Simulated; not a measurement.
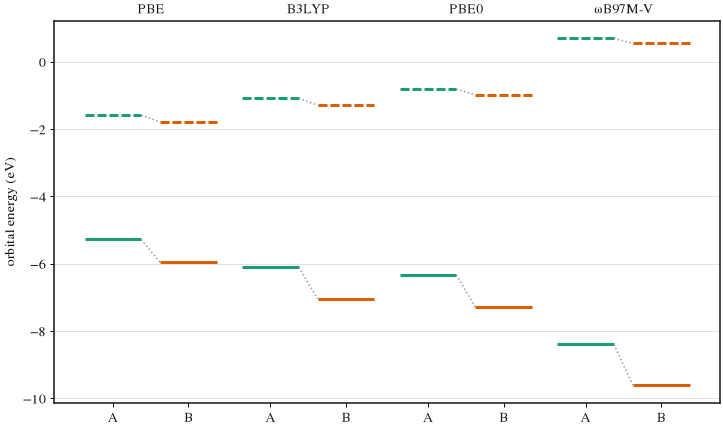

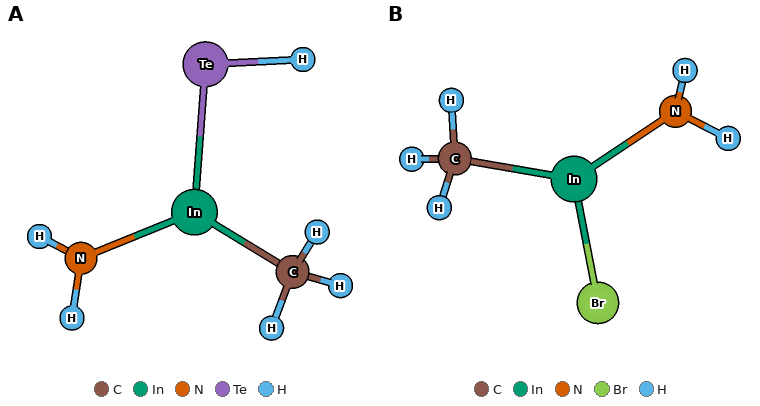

One change: A, CH₆InNTe (SMILES [CH3][In]([NH2])[TeH]), becomes B, CH₅BrInN (SMILES [CH3][In]([NH2])[Br]). TeH on In is replaced by Br. HOMO (solid) and LUMO (dashed) computed in def2-TZVPP at PBE0-D4/def2-TZVP geometries, both minima by their frequencies, gas phase. Empty levels above zero depend strongly on the basis.

Q: What does the change do to HOMO and LUMO?

A: PBE: the HOMO falls by 0.68 eV, the LUMO falls by 0.21 eV, and the separation goes from 3.70 to 4.17 eV. B3LYP: the HOMO falls by 0.94 eV, the LUMO falls by 0.20 eV, and the separation goes from 5.02 to 5.76 eV. PBE0: the HOMO falls by 0.96 eV, the LUMO falls by 0.18 eV, and the separation goes from 5.52 to 6.30 eV. ωB97M-V: the HOMO falls by 1.22 eV, the LUMO falls by 0.15 eV, and the separation goes from 9.09 to 10.16 eV.

Q: Do the functionals agree on the effect?

A: They agree on the direction for both levels; the HOMO shift lies between −1.22 and −0.68 eV and the LUMO shift between −0.21 and −0.15 eV, while the separations themselves differ by up to 6.0 eV between functionals.

Caveats: core potentials past krypton; spin-orbit coupling is left out, and with In and Te it can shift these values.
